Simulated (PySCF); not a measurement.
**Two runs on CH₆Cl₂Ge₂**

System: CH₆Cl₂Ge₂, SMILES [Cl][GeH2][CH2][GeH2][Cl].
Method of run 1: TDDFT PBE0/6-31G*, vertical, gas phase, core orbitals frozen in the response (PySCF 2.14.0).

The geometry comes from this level: PBE0-D3(BJ)/def2-SVP. Text and figures count atoms from 1; the logs count them from 0 in places.

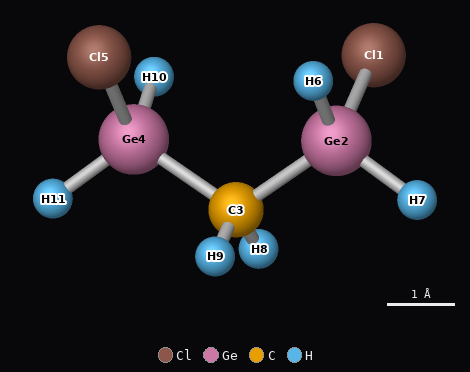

**Figure 1.** The structure as given in the input (ball-and-stick view, seen at a tilt; atoms are numbered from 1 in the order of the input). Sticks mark near contacts. Bond lengths as drawn: Cl–Ge 2.17 Å, C–Ge 1.95 Å, C–H 1.10 Å and Ge–H 1.53 to 1.54 Å.

The input, run 1:
```
{"job": {"kind": "uv", "xc": "PBE0", "basis": "6-31G*"}, "charge": 0, "multiplicity": 1}
Cl     1.767775     3.124795    -0.132183
Ge     2.095990     1.257740     0.926568
C      0.608789     0.109150     0.417260
Ge    -1.151134     0.805624     0.873638
Cl    -1.115103     1.209975     3.008806
H      2.127014     1.581356     2.423619
H      3.439706     0.701626     0.428561
H      0.652915    -0.040932    -0.673749
H      0.733647    -0.874447     0.898651
H     -1.470028     2.128791     0.169869
H     -2.247041    -0.248319     0.646145
```

The first line tells a small driver script what to run in PySCF; the rest is the geometry in Å.

Launched with:
```bash
OMP_NUM_THREADS=1 python <driver script> task.json out
```

Hardware: 1 CPU thread, shared host.

Output (run 1):
```
coarse grid: 47480 points
cycle   1  E = -5114.6379073586  dE = -9.520e-01  |g| = 6.620e-01  |ddm| = 3.091e+00
cycle   2  E = -5114.6074169853  dE =  3.049e-02  |g| = 8.038e-01  |ddm| = 1.373e+00
cycle   3  E = -5114.7176011206  dE = -1.102e-01  |g| = 1.517e-02  |ddm| = 7.420e-01
cycle   4  E = -5114.7176433461  dE = -4.223e-05  |g| = 1.009e-02  |ddm| = 3.524e-02
cycle   5  E = -5114.7176739346  dE = -3.059e-05  |g| = 2.476e-03  |ddm| = 1.561e-02
cycle   6  E = -5114.7176755220  dE = -1.587e-06  |g| = 7.619e-04  |ddm| = 3.238e-03
final grid: 93008 points
cycle   7  E = -5114.7176072310  dE =  1.266e-07  |g| = 1.060e-03  |ddm| = 2.085e-03
cycle   8  E = -5114.7176069234  dE =  3.076e-07  |g| = 1.499e-03  |ddm| = 2.597e-03
cycle   9  E = -5114.7176075366  dE = -6.132e-07  |g| = 5.781e-05  |ddm| = 1.516e-03
cycle  10  E = -5114.7176075374  dE = -7.831e-10  |g| = 7.270e-06  |ddm| = 6.396e-05
converged SCF energy = -5114.7176075374

Static polarisability (au): isotropic 78.942, principal 72.504 77.573 86.750

Singlet excitations
state   eV       nm        f      main configurations
  1   6.8908    179.9   0.00430   H->L 0.80, H-3->L+1 0.17
  2   6.9326    178.8   0.00792   H-1->L 0.66, H-2->L+1 0.29
  3   6.9665    178.0   0.00593   H-2->L 0.41, H-1->L+1 0.38, H->L+1 0.13
  4   6.9677    177.9   0.00280   H->L+1 0.54, H-3->L 0.26, H-1->L+1 0.09
  5   7.4793    165.8   0.00152   H-3->L 0.65, H->L+1 0.30
  6   7.5565    164.1   0.05306   H-3->L+1 0.64, H->L 0.14
  7   7.6020    163.1   0.00753   H-2->L 0.25, H-1->L+1 0.23, H-2->L+1 0.20
  8   7.6185    162.7   0.00342   H-2->L+1 0.43, H-1->L+1 0.20, H-2->L 0.18
  9   8.0764    153.5   0.20439   H->L+2 0.95
 10   8.1399    152.3   0.00469   H-1->L+2 0.90

Triplet excitations (Tamm-Dancoff, eV): 6.4796 6.4925 6.4965 6.5250
```

For run 2 the input was changed thus:
```diff
-"basis": "6-31G*"
+"basis": "aug-cc-pVDZ"
```

What does this change do to the results?

The total energy of run 2 is 358.2 kcal/mol lower, which measures the change of settings and not a stability. The HOMO goes from −8.47 to −8.57 eV. The LUMO goes from −0.24 to −0.55 eV. The dipole moment goes from 3.32 to 2.96 D. The lowest excitation goes from 6.89 to 6.76 eV. The strongest computed line goes from 8.08 to 7.31 eV (the strongest in each run, whichever transition that is). Diffuse functions give room to the loosely bound empty orbitals, which lowers the LUMO. The number of SCF iterations is the same. The basis functions go from 126 to 203.

Output (run 2):
```
coarse grid: 47480 points
cycle   1  E = -5115.2267735857  dE = -9.172e-01  |g| = 4.785e-01  |ddm| = 6.410e+00
cycle   2  E = -5115.2098746820  dE =  1.690e-02  |g| = 5.321e-01  |ddm| = 2.511e+00
cycle   3  E = -5115.2882445624  dE = -7.837e-02  |g| = 2.934e-02  |ddm| = 1.284e+00
cycle   4  E = -5115.2884818613  dE = -2.373e-04  |g| = 9.528e-03  |ddm| = 9.245e-02
cycle   5  E = -5115.2885031482  dE = -2.129e-05  |g| = 4.096e-03  |ddm| = 2.641e-02
cycle   6  E = -5115.2885078692  dE = -4.721e-06  |g| = 7.232e-04  |ddm| = 9.054e-03
final grid: 93008 points
cycle   7  E = -5115.2884884336  dE =  1.016e-07  |g| = 1.007e-03  |ddm| = 7.027e-03
cycle   8  E = -5115.2884881079  dE =  3.257e-07  |g| = 1.464e-03  |ddm| = 4.647e-03
cycle   9  E = -5115.2884887342  dE = -6.263e-07  |g| = 5.766e-05  |ddm| = 2.767e-03
cycle  10  E = -5115.2884887351  dE = -9.395e-10  |g| = 7.636e-06  |ddm| = 1.145e-04
converged SCF energy = -5115.2884887351

Static polarisability (au): isotropic 99.483, principal 92.892 95.571 109.985

Singlet excitations
state   eV       nm        f      main configurations
  1   6.7593    183.4   0.00799   H->L+1 0.52, H->L 0.16, H-3->L 0.16
  2   6.7818    182.8   0.00185   H->L 0.52, H->L+1 0.17, H-3->L+1 0.13
  3   6.8032    182.2   0.01310   H-1->L+1 0.36, H-2->L 0.32, H-1->L 0.12
  4   6.8191    181.8   0.01583   H-1->L 0.36, H-2->L+1 0.32, H-1->L+1 0.14
  5   7.2808    170.3   0.02214   H-3->L 0.42, H-3->L+1 0.26, H->L 0.16
  6   7.3085    169.6   0.03196   H-3->L+1 0.47, H-3->L 0.20, H->L+1 0.12
  7   7.3357    169.0   0.00958   H-2->L 0.45, H-1->L 0.18, H-1->L+1 0.14
  8   7.3608    168.4   0.00487   H-2->L+1 0.42, H-1->L+1 0.16, H->L+2 0.15
  9   7.3853    167.9   0.01052   H->L+2 0.68, H-2->L+1 0.09
 10   7.4948    165.4   0.00007   H-1->L+2 0.87

Triplet excitations (Tamm-Dancoff, eV): 6.3568 6.3730 6.3957 6.4072
```

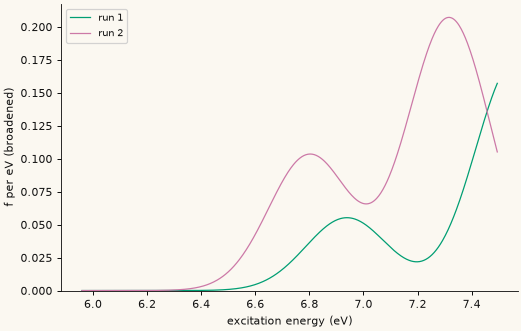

**Figure 2.** Absorption of the two runs from their computed states, each broadened by a Gaussian of 0.35 eV full width; the range ends where the shorter list of states ends.

The two runs side by side:

| quantity | run 1 | run 2 |
| --- | --- | --- |
| outcome | converged | converged |
| total energy (hartree) | −5114.717608 | −5115.288489 |
| HOMO (eV) | −8.47 | −8.57 |
| LUMO (eV) | −0.24 | −0.55 |
| dipole moment (D) | 3.32 | 2.96 |
| lowest excitation (eV) | 6.89 | 6.76 |
| SCF iterations | 10 | 10 |
| strongest computed line (eV) | 8.08 | 7.31 |
| basis functions | 126 | 203 |
| wall time (shared host) | 18 s | 41 s |

For both runs: Spin–orbit coupling is left out, which matters for the heavy atoms.

Hardware used for the timed runs behind this: one thread of Arm Neoverse V2. The machines were shared with other jobs.
